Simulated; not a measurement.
# LiSi: structure types compared, part 4 of 4

Aim: relax 2 candidate structures of LiSi by the same steps and rank them by energy.

DFT PBE, scalar-relativistic, plane waves, PAW.

### 8 Relaxing cell and atoms (candidate B)

input.yaml reads:

```yaml
crystal:
  lattice:
    - [1.9741892166, -4.6979769318, 0.0]
    - [1.9741892166, 4.6979769318, 0.0]
    - [0.0, 0.0, 3.6999109403]
  atoms:
    - { symbol: Li, position: [0.3587456892, 0.6412543108, 0.25] }
    - { symbol: Li, position: [0.6412543108, 0.3587456892, 0.75] }
    - { symbol: Si, position: [0.0758261465, 0.9241738535, 0.25] }
    - { symbol: Si, position: [0.9241738535, 0.0758261465, 0.75] }
basis:
  ecutwfc: 420
kpoints:
  mp_grid: { grid: [12, 12, 12] }
hamiltonian:
  xc: pbe
scf:
  occupations: { method: gaussian, width: 0.1 }
output:
  forces: true
  stress: true
  eigenvalues: true
  write_density: true
  write_potential: true
  elf: true
  volumetric_format: npy
relax:
  adjacent_minimum: "off"
  f_tol: 0.01
  max_steps: 80
  cell: { stress_tol: 0.05 }
```

Started as:

```bash
dft run input.yaml --threads 1 --pin off --max-ram 2560MiB --backend cpu --events-out ev --progress --plain --runs-dir out
```

What it wrote:

```text
Warning: RAYON_NUM_THREADS=1 ignored (pool sized by the plan → 1); use --threads N
Engine: dft, x86_64-unknown-linux-gnu
Pseudopotentials: kind: paw
Pseudopotential: Li, paw, valence charge 3, recommended cutoff 420 eV (normal), Li.paw
Pseudopotential: Si, paw, valence charge 4, recommended cutoff 420 eV (normal), Si.paw
Functional definition: PBE
  parameter kappa = 0.804
  parameter beta = 0.06672455060314922
  exchange = pbe_x(kappa = kappa, mu = beta*pi^2/3)
  correlation = pbe_c(beta = beta)
Crystal: 4 atoms, lattice volume = 68.631 Å³
Basis set: ecut = 420 eV, 1341 PW (Γ), exchange–correlation on 72×72×50 points (8 copies of the dense FFT grid, shifted against one another)
Bands: 11, of which v1, the nominal top of the filled ones, is band 7 counted from 1 (6 counted from 0)
Symmetry: 8 space group operations
Space group: Cmcm (ITA 63), of the structure as read, at distance tolerance 4.1e-5 Å
k-points: 301 of 1728
Non-local potential: Li, projectors of the file, l = 0: 3, l = 1: 2, l = 2: 1
Non-local potential: Si, projectors of the file, l = 0: 2, l = 1: 2, l = 2: 2
PAW form: soft (Blöchl's): semilocal exchange-correlation on the pseudo side does not see the compensation charge
PAW one-centre angular grid: Li, 110 points (default); XC on 64 Gauss nodes
PAW one-centre angular grid: Si, 110 points (default); XC on 64 Gauss nodes
Initial density: superposition of atomic densities (neutral atoms: chi_scale 0, normalization atom), corrected by the library's trained network
Initial wavefunctions: pseudopotential atomic-orbital guess
Functional: x = pbe(κ = 0.804, μ = 0.2195149727645171), c = pbe(β = 0.06672455060314922)
SCF iter   1: F=—  HF=-1681.494292 eV  |F-HF|=—  |Δ(HF+E_count)|=         —  Δρ=1.77e-3  dr2=3.25e-3  ethr=1.77e-3  ⟨swp⟩=5.3  Hψ=22974  notcnv=0
preconditioner: auto → none  [metal: Δε(μ)=0.025 eV  Ē_g=7.366 eV  σ=0.100 eV  W_gap=0.14  n_scr=8 (ndim 8)  ℏωp=14.2 eV  f_vac=0.000  D(μ)=0.88/eV (n_scr^D=2)  sad-step TF]
SCF iter   2: F=—  HF=-1681.494025 eV  |F-HF|=—  |Δ(HF+E_count)|=   2.67e-4  Δρ=1.16e-3  dr2=1.63e-3  ethr=2.32e-5  ⟨swp⟩=1.0  Hψ=5722  notcnv=0
SCF iter   3: F=—  HF=-1681.493777 eV  |F-HF|=—  |Δ(HF+E_count)|=   2.48e-4  Δρ=2.31e-4  dr2=7.72e-5  ethr=1.16e-5  ⟨swp⟩=2.0  Hψ=4392  notcnv=0
SCF iter   4: F=—  HF=-1681.493754 eV  |F-HF|=—  |Δ(HF+E_count)|=   2.25e-5  Δρ=8.35e-5  dr2=5.27e-6  ethr=5.52e-7  ⟨swp⟩=2.1  Hψ=4396  notcnv=0
SCF iter   5: F=—  HF=-1681.493755 eV  |F-HF|=—  |Δ(HF+E_count)|=   1.02e-6  Δρ=2.14e-5  dr2=4.86e-7  ethr=3.76e-8  ⟨swp⟩=2.1  Hψ=4704  notcnv=0
SCF iter   6: F=-1681.493755 eV  HF=-1681.493755 eV  |F-HF|=5.25e-8  |Δ(HF+E_count)|=   1.44e-7  Δρ=7.63e-6  dr2=7.59e-8  ethr=7.14e-10  ⟨swp⟩=9.0  Hψ=20136  notcnv=0
SCF 1 converged in 6 iterations: F = -1681.493755 eV  dr2 = 7.59e-8
relax step   1: F+E_penalty+E_count = -1681.49375519 eV  Δ(F+E_penalty+E_count) = +0.000e0 eV  max|allowed force component| = 9.724e-2 eV/Å  Δτ_max = 0.0000 Å  P = +0.010 GPa  Ω = 68.631 Å³  (6 SCF iters, dr2 threshold 1.00e-7 eV, accepted)
Crystal: 4 atoms, lattice volume = 69.034 Å³
Initial density: handed on by an earlier stage of this run
Initial wavefunctions: those handed on with the density
iter 1 solved again at ethr=1.69e-5 eV; its pass at ethr=3.10e-3 eV (dr2=2.36e-3 eV) is discarded
SCF iter   1: F=—  HF=-1681.496498 eV  |F-HF|=—  |Δ(HF+E_count)|=         —  Δρ=1.22e-3  dr2=2.35e-3  ethr=1.69e-5  ⟨swp⟩=2.2  Hψ=24842  notcnv=0
preconditioner: auto → none  [metal: Δε(μ)=0.001 eV  Ē_g=7.363 eV  σ=0.100 eV  W_gap=0.01  n_scr=8 (ndim 8)  ℏωp=14.1 eV  f_vac=0.000  D(μ)=1.07/eV (n_scr^D=2)]
SCF iter   2: F=—  HF=-1681.495840 eV  |F-HF|=—  |Δ(HF+E_count)|=   6.58e-4  Δρ=3.64e-4  dr2=8.82e-5  ethr=1.68e-5  ⟨swp⟩=2.0  Hψ=4389  notcnv=0
SCF iter   3: F=—  HF=-1681.495830 eV  |F-HF|=—  |Δ(HF+E_count)|=   1.06e-5  Δρ=1.90e-4  dr2=1.22e-5  ethr=6.30e-7  ⟨swp⟩=2.1  Hψ=4470  notcnv=0
SCF iter   4: F=—  HF=-1681.495840 eV  |F-HF|=—  |Δ(HF+E_count)|=   1.06e-5  Δρ=5.04e-5  dr2=9.84e-7  ethr=8.70e-8  ⟨swp⟩=1.9  Hψ=4137  notcnv=0
SCF iter   5: F=-1681.495841 eV  HF=-1681.495841 eV  |F-HF|=1.31e-8  |Δ(HF+E_count)|=   8.37e-7  Δρ=6.02e-6  dr2=1.57e-8  ethr=2.86e-9  ⟨swp⟩=9.2  Hψ=23549  notcnv=0
SCF 2 converged in 5 iterations: F = -1681.495841 eV  dr2 = 1.57e-8
relax step   2: F+E_penalty+E_count = -1681.49584107 eV  Δ(F+E_penalty+E_count) = -2.086e-3 eV  max|allowed force component| = 3.330e-2 eV/Å  Δτ_max = 0.0283 Å  P = -0.074 GPa  Ω = 69.034 Å³  energy of the carried Pulay correction = -3.246e-5 eV  (5 SCF iters, dr2 threshold 4.00e-7 eV, accepted)
Crystal: 4 atoms, lattice volume = 68.992 Å³
Basis set: ecut = 420 eV, 1349 PW (Γ), exchange–correlation on 72×72×50 points (8 copies of the dense FFT grid, shifted against one another)
iter 1 solved again at ethr=8.04e-7 eV; its pass at ethr=3.10e-3 eV (dr2=1.13e-4 eV) is discarded
SCF iter   1: F=—  HF=-1681.496638 eV  |F-HF|=—  |Δ(HF+E_count)|=         —  Δρ=3.08e-4  dr2=1.31e-4  ethr=8.04e-7  ⟨swp⟩=2.0  Hψ=24946  notcnv=0
preconditioner: auto → none  [metal: Δε(μ)=0.027 eV  Ē_g=7.363 eV  σ=0.100 eV  W_gap=0.15  n_scr=8 (ndim 8)  ℏωp=14.1 eV  f_vac=0.000  D(μ)=1.00/eV (n_scr^D=2)]
SCF iter   2: F=—  HF=-1681.496578 eV  |F-HF|=—  |Δ(HF+E_count)|=   6.00e-5  Δρ=9.63e-5  dr2=7.10e-6  ethr=8.04e-7  ⟨swp⟩=2.5  Hψ=4752  notcnv=0
SCF iter   3: F=—  HF=-1681.496576 eV  |F-HF|=—  |Δ(HF+E_count)|=   1.77e-6  Δρ=2.64e-5  dr2=5.22e-7  ethr=5.07e-8  ⟨swp⟩=2.6  Hψ=4733  notcnv=0
SCF iter   4: F=-1681.496576 eV  HF=-1681.496576 eV  |F-HF|=5.43e-9  |Δ(HF+E_count)|=   4.26e-8  Δρ=7.99e-6  dr2=4.06e-8  ethr=2.36e-9  ⟨swp⟩=8.9  Hψ=22178  notcnv=0
SCF 3 converged in 4 iterations: F = -1681.496576 eV  dr2 = 4.06e-8
relax step   3: F+E_penalty+E_count = -1681.49657631 eV  Δ(F+E_penalty+E_count) = -7.352e-4 eV  max|allowed force component| = 1.284e-2 eV/Å  Δτ_max = 0.0034 Å  P = +0.012 GPa  Ω = 68.992 Å³  energy of the carried Pulay correction = -2.909e-5 eV  (4 SCF iters, dr2 threshold 3.30e-7 eV, accepted)
Crystal: 4 atoms, lattice volume = 69.031 Å³
iter 1 solved again at ethr=3.65e-7 eV; its pass at ethr=3.10e-3 eV (dr2=5.10e-5 eV) is discarded
SCF iter   1: F=—  HF=-1681.496706 eV  |F-HF|=—  |Δ(HF+E_count)|=         —  Δρ=1.71e-4  dr2=5.72e-5  ethr=3.65e-7  ⟨swp⟩=2.2  Hψ=24860  notcnv=0
preconditioner: auto → none  [metal: Δε(μ)=0.032 eV  Ē_g=7.360 eV  σ=0.100 eV  W_gap=0.18  n_scr=8 (ndim 8)  ℏωp=14.1 eV  f_vac=0.000  D(μ)=1.00/eV (n_scr^D=2)]
SCF iter   2: F=—  HF=-1681.496673 eV  |F-HF|=—  |Δ(HF+E_count)|=   3.26e-5  Δρ=4.93e-5  dr2=2.14e-6  ethr=3.65e-7  ⟨swp⟩=2.0  Hψ=4385  notcnv=0
SCF iter   3: F=—  HF=-1681.496672 eV  |F-HF|=—  |Δ(HF+E_count)|=   1.35e-6  Δρ=2.12e-5  dr2=2.70e-7  ethr=1.53e-8  ⟨swp⟩=2.3  Hψ=4623  notcnv=0
SCF iter   4: F=—  HF=-1681.496672 eV  |F-HF|=—  |Δ(HF+E_count)|=   5.02e-9  Δρ=9.28e-6  dr2=6.32e-8  ethr=1.93e-9  ⟨swp⟩=1.3  Hψ=3559  notcnv=0
SCF iter   5: F=-1681.496672 eV  HF=-1681.496672 eV  |F-HF|=1.69e-10  |Δ(HF+E_count)|=   6.66e-9  Δρ=2.12e-6  dr2=2.88e-9  ethr=1.78e-10  ⟨swp⟩=7.1  Hψ=15947  notcnv=0
SCF 4 converged in 5 iterations: F = -1681.496672 eV  dr2 = 2.88e-9
relax step   4: F+E_penalty+E_count = -1681.49667157 eV  Δ(F+E_penalty+E_count) = -9.526e-5 eV  max|allowed force component| = 1.184e-3 eV/Å  Δτ_max = 0.0026 Å  P = +0.007 GPa  Ω = 69.031 Å³  energy of the carried Pulay correction = -3.227e-5 eV  (5 SCF iters, dr2 threshold 2.50e-8 eV, accepted)
Initial wavefunctions: pseudopotential atomic-orbital guess (no wavefunctions were taken with the density)
iter 1 solved again at ethr=8.58e-8 eV; its pass at ethr=3.10e-3 eV (dr2=1.20e-5 eV) is discarded
SCF iter   1: F=—  HF=-1681.496720 eV  |F-HF|=—  |Δ(HF+E_count)|=         —  Δρ=3.81e-5  dr2=2.74e-8  ethr=8.58e-8  ⟨swp⟩=2.9  Hψ=31569  notcnv=0
preconditioner: auto → none  [metal: Δε(μ)=0.028 eV  Ē_g=7.360 eV  σ=0.100 eV  W_gap=0.16  n_scr=8 (ndim 8)  ℏωp=14.1 eV  f_vac=0.000  D(μ)=1.01/eV (n_scr^D=2)]
SCF iter   2: F=—  HF=-1681.496714 eV  |F-HF|=—  |Δ(HF+E_count)|=   6.03e-6  Δρ=1.90e-5  dr2=6.68e-9  ethr=1.96e-10  ⟨swp⟩=2.0  Hψ=5406  notcnv=0
SCF iter   3: F=—  HF=-1681.496717 eV  |F-HF|=—  |Δ(HF+E_count)|=   2.86e-6  Δρ=1.69e-6  dr2=1.53e-9  ethr=4.77e-11  ⟨swp⟩=2.0  Hψ=5417  notcnv=0
SCF iter   4: F=-1681.496717 eV  HF=-1681.496717 eV  |F-HF|=7.15e-10  |Δ(HF+E_count)|=   1.56e-8  Δρ=3.83e-7  dr2=3.50e-11  ethr=1.00e-12  ⟨swp⟩=4.7  Hψ=15363  notcnv=0
SCF 5 converged in 4 iterations: F = -1681.496717 eV  dr2 = 3.50e-11
relax step   5: F+E_penalty+E_count = -1681.49671711 eV  Δ(F+E_penalty+E_count) = -4.553e-5 eV  max|allowed force component| = 1.197e-3 eV/Å  Δτ_max = 0.0000 Å  P = +0.008 GPa  Ω = 69.031 Å³  stress off target by 2.18e-2 GPa  SCF on the basis re-selected at this cell (its energy is not comparable with the rows above)  (4 SCF iters)
basis re-selected at this cell: Δ(F+E_penalty+E_count) = -4.553e-5 eV, ΔP = +0.001 GPa vs the last step (what re-selecting the basis moved, of the pressure what is left beyond the Pulay correction that the steps carried, after the strain that the cell walked since its last selection, with what the two solves' SCF thresholds leave and, on support functions, any second-order correction that the steps lacked; it is no measure of the basis error at this ecutwfc). This SCF's stress stands 2.18e-2 GPa from its target on what of the cell is left free (relax.cell.stress_tol is 5.00e-2 GPa) and its largest allowed force component is 1.20e-3 eV/Å (relax.f_tol is 1.00e-2 eV/Å): within both
SCF converged after 4 iterations
Free energy (F): -1681.496717 eV
Harris-Foulkes:  -1681.496717 eV  (|F-HF|=7.15e-10)
Internal energy: -1681.491660 eV  (E = F + TS)
E sigma→0 (E₀):  -1681.494189 eV
Entropy (-TS):   -0.005057 eV (-1.264 meV/atom)
Fermi energy:    4.206790 eV
--- Per-component energies (eV) ---
  E_band       = -163.876955
  E_kinetic    = 122.254241
  E_local      = -292.575347  (includes V_loc(G=0)·N_el)
  E_nonlocal   = -14.094314
  E_hartree    = 85.358397
  E_xc         = -131.182926
  E_vxc        = -120.210659  (∫ρ·V_xc dr)
  E_paw        = -1067.163332  (= ΣΔE_a)
  E_vpaw       = -29.967700  (= ΣTr[D̂ρ^β])
  E_aug_tail   = 0.000032  (compensation charges beyond the density's cutoff)
  E_ewald      = -384.088411
  E_smearing   = -0.005057  (= −TS)
  E_closure    = 0.000000  (closes the sum)
  Σ components = -1681.496717   (vs F -1681.496717, Δ=0.00e0)
--- Forces (eV/Å), atoms counted from 1 ---
  atom   1  Li    -0.00000000     0.00019117    -0.00000000
  atom   2  Li     0.00000000    -0.00019117     0.00000000
  atom   3  Si     0.00000000    -0.00119724     0.00000000
  atom   4  Si    -0.00000000     0.00119724    -0.00000000
  max |Σ_I F_I| component: 0.00e0 eV/Å
--- Stress (GPa, compression-positive) ---
        0.013163       0.000000       0.000000
        0.000000      -0.011902       0.000000
        0.000000       0.000000       0.021814
  P = ⅓ Tr σ = 0.0077 GPa (0.077 kbar)
--- Band table (eV; the first three rows and the last of 301) ---
  k-point 0: bands = ["-41.5236", "-41.5159", "-5.9956", "0.5498", "2.1255", "2.8094", "3.2611", "6.2284", "6.3909", "7.1228", "9.7210"]
  k-point 1: bands = ["-41.5234", "-41.5160", "-5.9269", "0.4638", "2.1751", "2.4174", "3.3289", "6.4459", "6.8745", "7.1521", "9.3311"]
  k-point 2: bands = ["-41.5229", "-41.5163", "-5.7212", "0.0388", "1.9424", "2.3176", "3.5315", "6.5983", "7.2060", "8.2367", "8.5615"]
  k-point 300: bands = ["-41.5191", "-41.5191", "-3.3352", "-3.3352", "1.2066", "1.2066", "5.1727", "5.1727", "8.7454", "8.7454", "10.6435"]
--- Relaxed structure (4 steps of the walk, 4 accepted, 1 SCFs on fresh bases) ---
  F+E_penalty+E_count = -1681.49671711 eV   max|allowed force component| = 1.197e-3 eV/Å   (the final SCF, on the basis selected at the relaxed cell)
  cell:  # Å, volume = 69.0313 Å³
    - [2.002132460142068, -4.656269420497505, -1.6253544118500912e-18]
    - [2.002132460142068, 4.656269420497505, -1.6253544118501397e-18]
    - [-3.0461449792669866e-18, -1.9144798543385332e-32, 3.7024158033443486]
  atoms:
    - { symbol: Li, position: [0.3611228685155595, 0.6388771314844403, 0.25] }
    - { symbol: Li, position: [0.6388771314844403, 0.3611228685155595, 0.7499999999999999] }
    - { symbol: Si, position: [0.07592867486538024, 0.9240713251346198, 0.25] }
    - { symbol: Si, position: [0.9240713251346198, 0.07592867486538024, 0.7499999999999999] }
```

It took 2.1 min on 1 thread of Intel Xeon Platinum 8259CL at 2.50GHz (Skylake/Cascade Lake), shared host; peak memory 0.59 GiB.

Relaxation path:

```csv
step,E - E(step 1) (eV/cell),largest force component (eV/Å),pressure (GPa),volume (Å³)
1,0.0000,0.0972,0.01,68.63
2,-0.0021,0.0333,-0.07,69.03
3,-0.0028,0.0128,0.01,68.99
4,-0.0029,0.0012,0.01,69.03
5,-0.0030,0.0012,0.01,69.03
```

Step 1 is the start. Step 5 repeats the geometry before it on a plane-wave basis chosen anew for that cell, so its energy need not be comparable with the rows above.

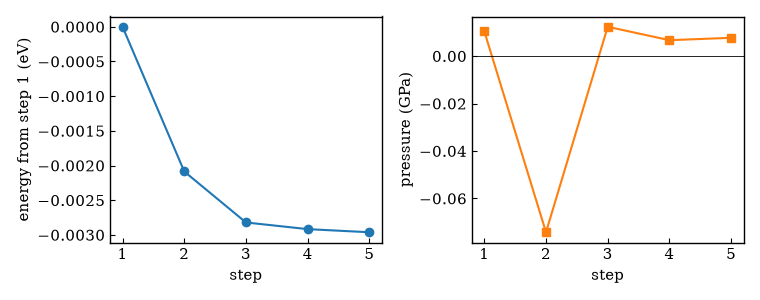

Energy and pressure along the relaxation.

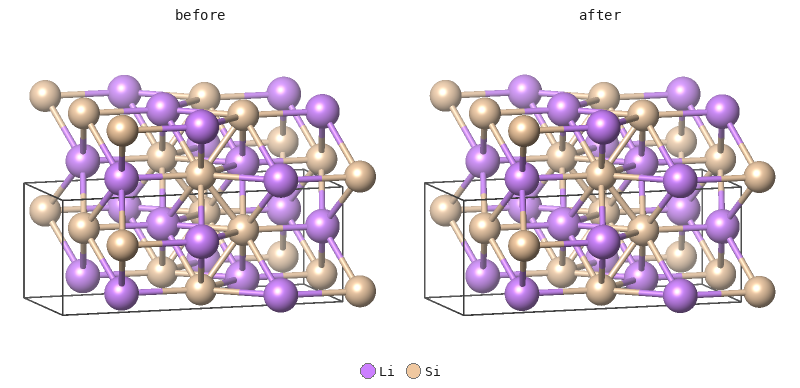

The structure before (left) and after (right) the relaxation, drawn at the same scale. The change is too small to see at this scale.

Lengths and angles in the start's conventional setting:

|  | before | after | change |
| --- | --- | --- | --- |
| a (Å) | 3.948 | 4.004 | +1.4 % |
| b (Å) | 9.396 | 9.313 | -0.9 % |
| c (Å) | 3.700 | 3.702 | +0.1 % |
| volume (Å³/atom) | 17.16 | 17.26 | +0.6 % |
| shortest distance (Å) | 2.335 | 2.330 | -0.2 % |
| space group (0.01 Å) | Cmcm | Cmcm | same |

The run keeps the 8 symmetry operations of the start, so it could not have lowered the symmetry.

Axes a, b and c in the maps are those of this run's conventional cell (a, b, c = 4.004, 9.313, 3.702 Å).

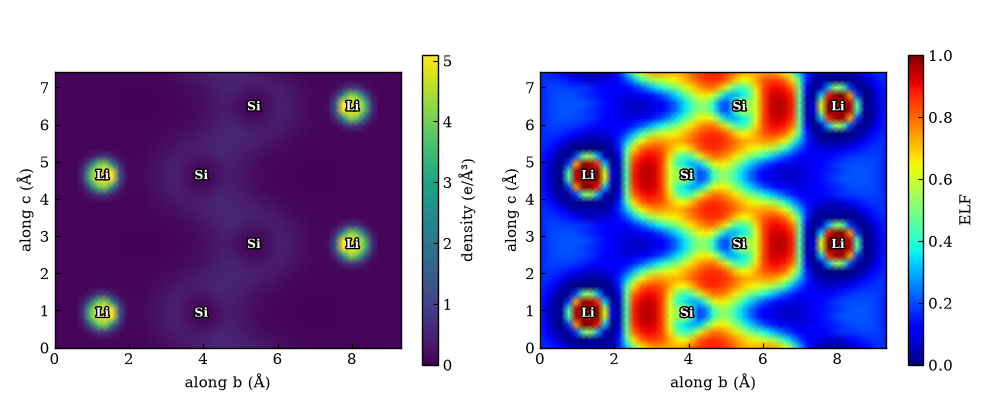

Density (left) and ELF (right) in a lattice plane of the grid's cell (edges 9.31 and 3.70 Å, at 0.500 of the third edge), which holds Li and Si. Only atoms in the plane are labelled; the density scale stops at 5.09 e/Å³. Both are smooth fields of the valence electrons: close to the nuclei they are not physical.

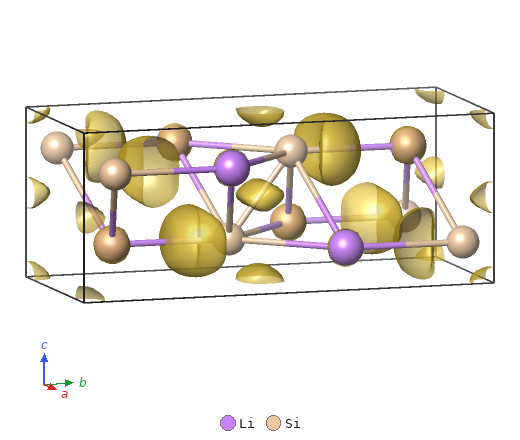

Surface of ELF = 0.82, drawn in one cell.

Maxima of ELF outside the ion cores: 0.95 on the Si–Li line, 1.0 Å from Si; 0.88 on the Si–Si line, 1.2 Å from Si.

### 9 Ranking

The summary covers parts 1 to 4.

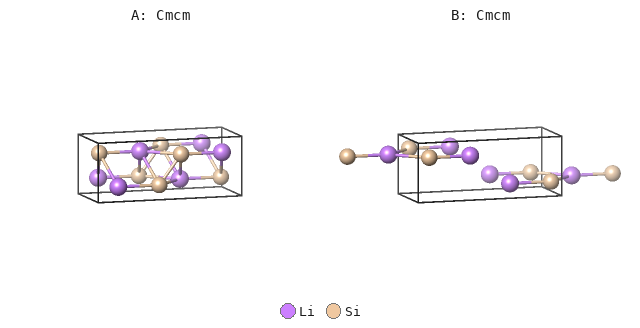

The relaxed structures, one cell each, at one scale.

Formation energies count from the elements, computed with the same settings in runs not shown here.

Rows marked E are candidates relaxed earlier by the same steps.

| candidate | start | space group at the end | atoms | volume (Å³/atom) | energy above the lowest (meV/atom) | gap on the mesh (eV) | formation energy (eV/atom) |
| --- | --- | --- | --- | --- | --- | --- | --- |
| A | CrB type (Cmcm, No. 63) | Cmcm | 4 | 17.26 | 0.0 | 0.00 | -0.126 |
| B | ZrSi type (Cmcm, No. 63) | Cmcm | 4 | 17.26 | 0.0 | 0.00 | -0.126 |
| E1 | CuPt (L1_1) type (R-3m, No. 166) | R-3m | 2 | 14.38 | 121.6 | 0.00 | -0.004 |
| E2 | FeSi (B20) type (P2_13, No. 198) | P2_13 | 8 | 14.49 | 198.5 | 0.00 | +0.073 |

What this shows: A and B end within 0.1 meV/atom of each other in the same space group, most likely the same structure. The ranking holds among these candidates alone. With -0.13 eV/atom the lowest lies under the elements, which doesn't yet make it stable against other compounds of them.
